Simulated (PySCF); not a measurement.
# C2H4AlBrO: what the fields show

```xyz
9

C    -1.7182   -0.2460    0.6702
C    -0.9835   -0.1844   -0.4233
O     0.3568    0.0090   -0.4133
Al    1.9913    0.1829   -0.3070
Br    3.0105    2.1289    0.1577
H    -1.2765   -0.1447    1.6471
H    -2.7789   -0.3990    0.6126
H    -1.4013   -0.2854   -1.4181
H     2.8134   -1.0553   -0.5512
```

Geometry: GFN2-xTB.

The calculation used CAM-B3LYP/def2-SVPD, SCF density, gas phase (PySCF).

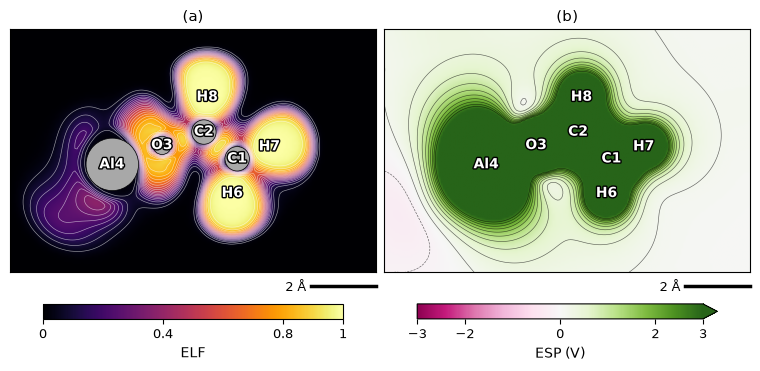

Figure 1. (a) electron localisation function; (b) molecular electrostatic potential on the plane of atoms H6, C1 and H7. Grey discs cover the atomic cores in the ELF map.

> What does the map show?

The section cuts through C, O, Al and H sites.
C–C (1.32 Å): the ELF peaks at about 0.95 between the atoms; a short, multiple covalent bond.
C–O (1.35 Å): the ELF peaks at about 0.90 between the atoms (a polar covalent bond).
Al–O (1.65 Å): the ELF peaks at about 0.85 in the valence shell of O, 0.6 Å from its nucleus, and is about 0.25 at the midpoint.
C–H (1.07 Å): the ELF climbs to about 1 towards the hydrogen, as it does in any bond to H (a covalent bond by its length).
The ELF also peaks beside O3, away from the bonds: lone-pair regions.
The potential has no marked negative region in this plane.

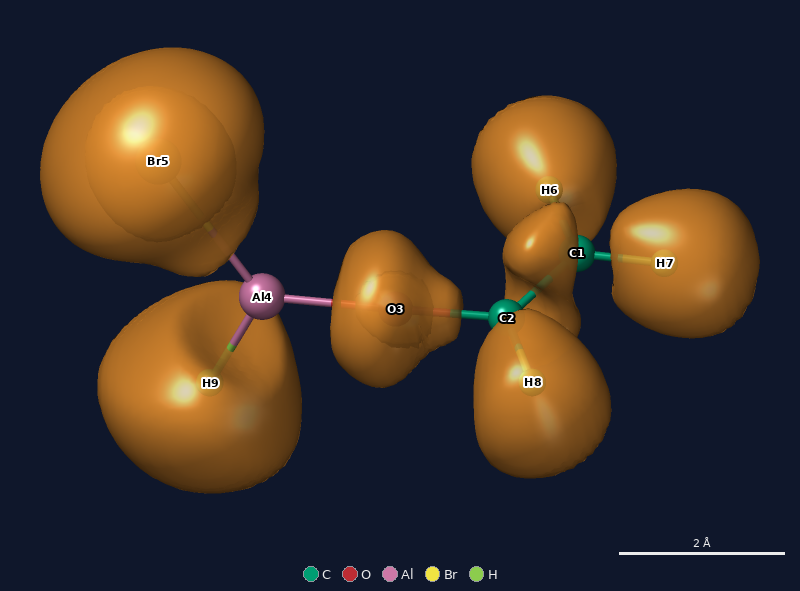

Figure 2. Isosurface of the ELF at 0.75 (orange), seen across its widest extent. Only the valence region is drawn (cores and ρ < 0.01 e/Å³ removed).

> Describe the localisation domains.

The ELF exceeds this value in one region between bonded C–C atoms (shared pairs), four regions around hydrogen nuclei, one region on Br in which the atom's valence shell and bonds are merged and one region on O in which the atom's valence shell and bonds are merged.

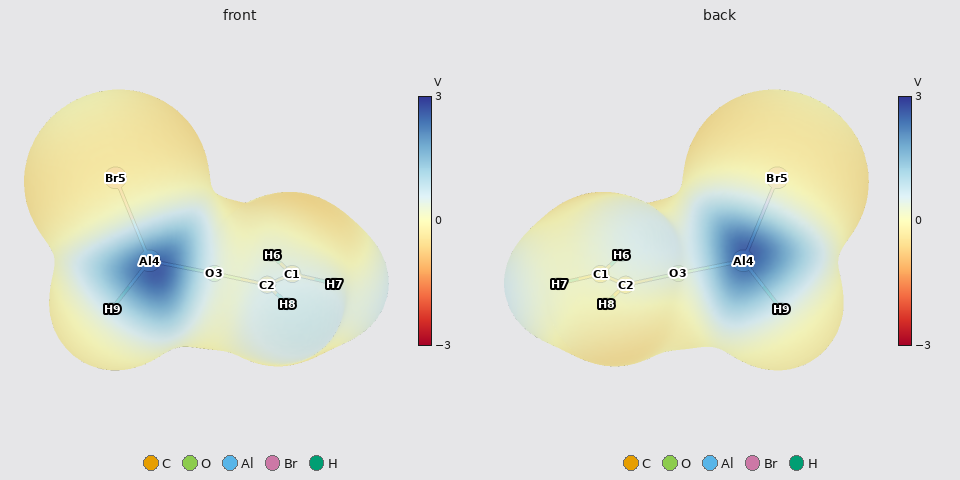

Figure 3. The molecular electrostatic potential painted on the density surface at 0.001 e/bohr³, seen from the front and from behind; red is negative and blue positive.

> Describe the electrostatic potential map.

The most negative region (about −0.5 V) lies over the π face of C1 and C2, the most positive (about +2.5 V) over Al4.

> What dipole moment does the calculation give?

Its dipole moment is 1.23 D.

The TDDFT CAM-B3LYP/def2-SVPD run behind this (9 atoms in its input) took 46 s (wall time) on one thread of Arm Neoverse N1, with a peak memory of 0.69 GiB. The host was shared with other jobs.
